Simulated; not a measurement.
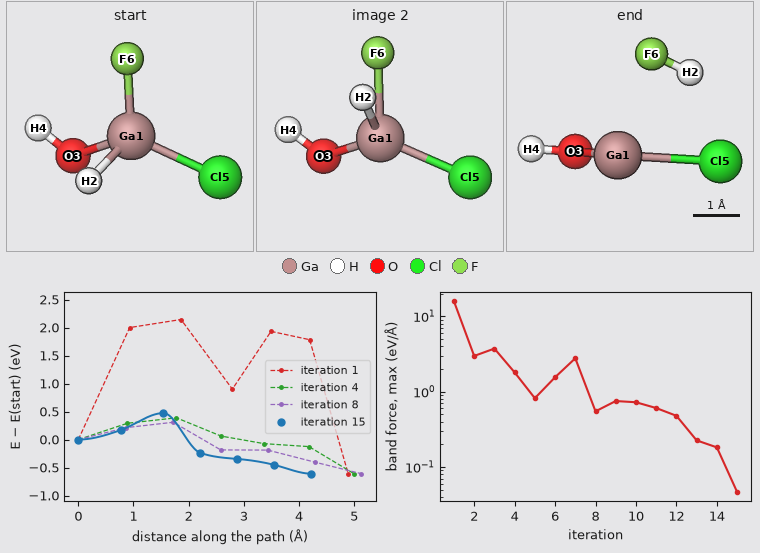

A search for the minimum-energy path of GaH₂OClF (multiplicity 2) by the nudged elastic band. Images are numbered from 0 (start) to 6 (end). The plot follows the band through its iterations. A ball-and-stick model, seen at a tilt.

These are results of UKS BLYP-D4/def2-SVP, not measurements. Settings: 5 movable images; climbing image; force threshold 0.05 eV/Å; iteration limit 60; starting path through a guess of the saddle point.

> Judge this run.

The result is final at these settings. The band converged in 15 iterations. The largest component of the band force went from 16 to 0.047 eV/Å. The climbing image converged on the top of the path. Its vibrational analysis gives one imaginary mode (727i cm⁻¹), as a transition state must have. The first iteration put the highest image at 2.14 eV. Forward barrier 0.47 eV, backward barrier 1.08 eV, with image 2 at the top; the reaction energy is −0.61 eV.

The run took 70 s on 2 threads of AMD EPYC 9R45 96-Core Processor (Zen 5), with other jobs on the host, peak memory 0.18 GiB.
